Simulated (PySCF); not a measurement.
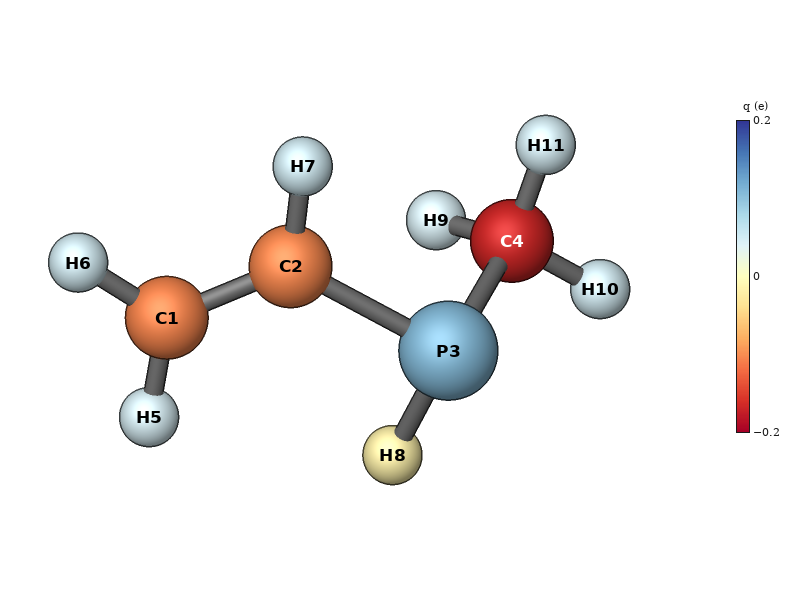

Atoms are coloured by their Hirshfeld charges. The computed structure is the end point of a PBE0-D3(BJ)/def2-SVP optimisation. No frequency run is at hand to confirm it as a minimum. Level of theory: PBE0/def2-TZVP, gas phase (PySCF 2.14.0).

List the Hirshfeld charges.

| atom | value (e) |
| --- | --- |
| C1 | −0.10 |
| C2 | −0.10 |
| P3 | 0.11 |
| C4 | −0.17 |
| H5 | 0.05 |
| H6 | 0.05 |
| H7 | 0.05 |
| H8 | −0.02 |
| H9 | 0.04 |
| H10 | 0.05 |
| H11 | 0.05 |

Run time: the PBE0/def2-TZVP NMR shielding run behind this (11 atoms in its input) took 17 s of wall time on one thread of Arm Neoverse V1, with a peak memory of 0.83 GiB. The host was shared, so the time is rough.
